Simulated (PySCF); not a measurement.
## A study: C$_{2}$H$_{4}$O, SMILES `C=CO`

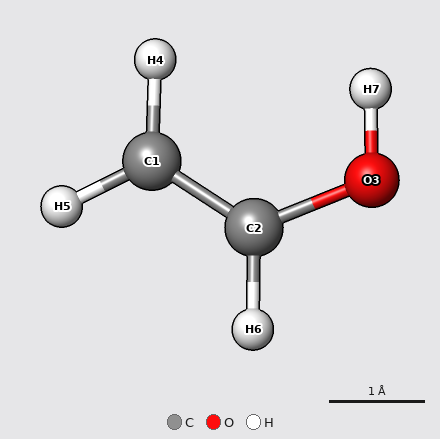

The molecule, with its atoms numbered as below. No frequency check shows the geometry to be a minimum.

Coordinates in Å:

```
C1       1.1867   -0.2050    0.0000
C2       0.0365    0.4459    0.0000
O3      -1.1940   -0.1162    0.0000
H4       1.2302   -1.2822    0.0000
H5       2.1218    0.3201    0.0000
H6      -0.0299    1.5242    0.0000
H7      -1.1090   -1.0785    0.0000
```

### 1. Removing or adding an electron

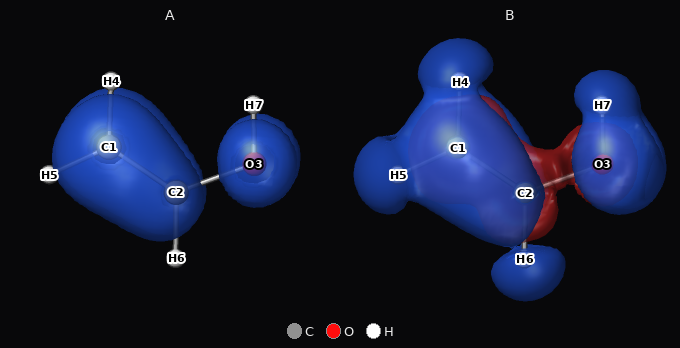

The Fukui function f⁻ from two separate SCF calculations and the density of the HOMO, at ±0.02 e/Å³ (blue positive, red negative).

PySCF calculation, ωB97X/aug-cc-pVDZ, gas phase; geometry: GFN2-xTB.

**Which panel is which, and how good is the frozen-orbital picture?**

B is f⁻ (it has negative regions), A the HOMO density. The HOMO lies on C1 (41 %), C2 (24 %) and O3 (23 %); f⁻ (Hirshfeld-condensed) is largest on C1 (0.29), O3 (0.20) and C2 (0.19); the vertical ionisation energy is 9.39 eV. Relaxation shifts 22 % of the electron between atoms. The orbital energy is −9.26 eV.

### 2. The π system

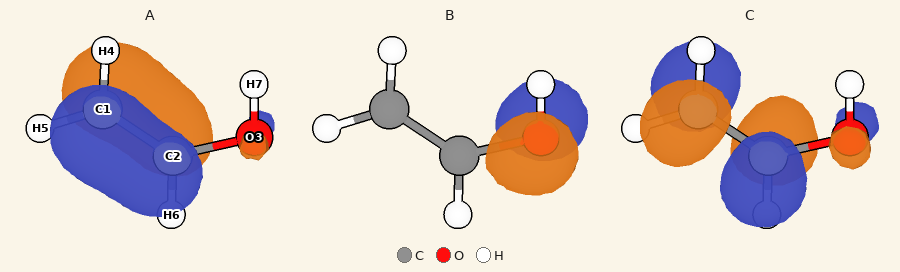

Natural orbitals of the π active space, CASSCF(4,3), singlet state, in random order.

Level of theory: def2-SVP basis (PySCF), at a geometry from GFN2-xTB.

**Which orbitals are strongly, which singly and which weakly occupied?**

Strongly: B (2.00), A (1.93). Weakly: C (0.08). Broadly, orbitals with more nodes between bonded atoms hold fewer electrons.

**How multiconfigurational is the state?**

The leading determinant weighs 0.96; the effective number of unpaired electrons, Σ n²(2−n)², is 0.04; the most occupied of the weakly occupied orbitals holds 0.08 e, as in an ordinary closed-shell π system. The active space lowers the energy by 0.70 eV against Hartree–Fock.

**Where does the lowest triplet lie relative to the singlet, at this geometry and within this active space?**

4.87 eV above it by strongly contracted NEVPT2 (+4.67 eV by CASSCF); a small basis tends to put such gaps a few tenths of an eV too high. This is a vertical energy for π states alone; a state that uses lone pairs or σ orbitals may lie lower.

### 3. Stretching a bond

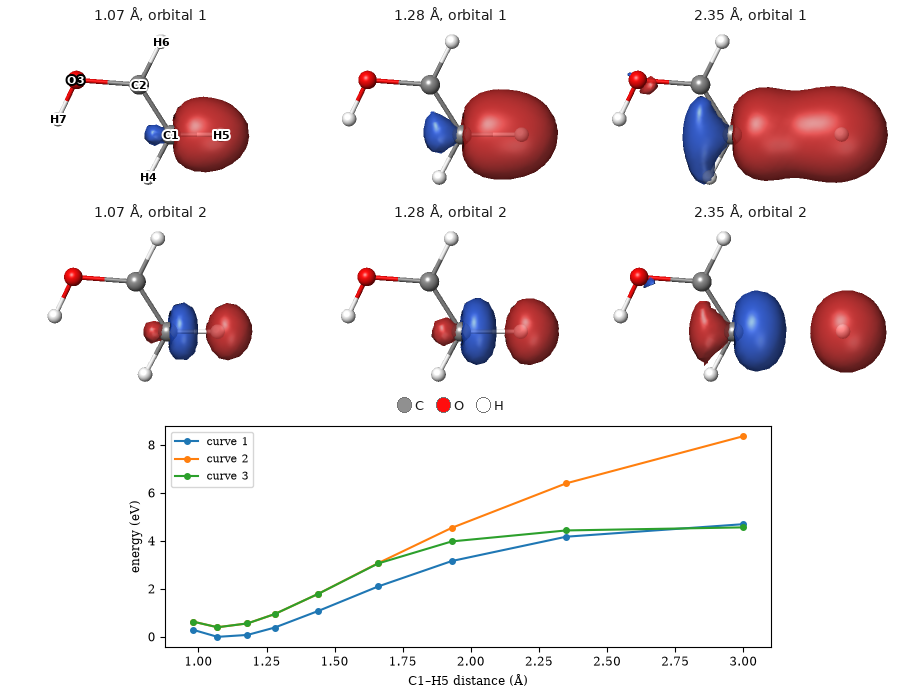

Rigid stretch of the C1–H5 bond. The two CASSCF(2,2) natural orbitals nearest half filling (orbital 1 the more occupied). Below: energies along the scan, from the lowest point of the three curves.

Method: def2-SVP basis; geometry: GFN2-xTB; program: PySCF.

**How do the occupations change along the stretch?**

1.07 Å: 1.98 and 0.02; 1.28 Å: 1.97 and 0.03; 2.35 Å: 1.61 and 0.39. At the longest distance computed (3.00 Å) they are 1.28 and 0.72, and the effective number of unpaired electrons is 1.7.

UHF's ⟨S²⟩ passes 1 along the scan (up to 1.18), so it also polarises electrons outside the stretched bond; its energy lowering isn't due to that bond alone.

**Which curve is which method?**

Curve 1 is CASSCF(2,2). Curve 2 is RHF. Curve 3 is UHF. RHF rises too steeply because it keeps both electrons in one orbital and so mixes in ionic fragments.

**Where does the UHF solution part from RHF?**

Between 1.44 Å (⟨S²⟩ = 0, the two coincide) and 1.66 Å (⟨S²⟩ = 0.16); at 3.00 Å ⟨S²⟩ is 1.18 and UHF lies 3.8 eV below RHF.

**How much energy does the stretch cost?**

By CASSCF, 4.7 eV from the lowest point of the scan (1.07 Å) to 3.00 Å; RHF gives 8.0 eV from its own lowest point. The fragments aren't relaxed and dynamic correlation is missing, so this isn't a bond dissociation energy.

Cost: 3 timed runs behind this (inputs of 7 atoms) needed 6 to 98 s of wall time each, on one thread of Arm Neoverse V1. The hosts were shared with other jobs, which can slow a run.
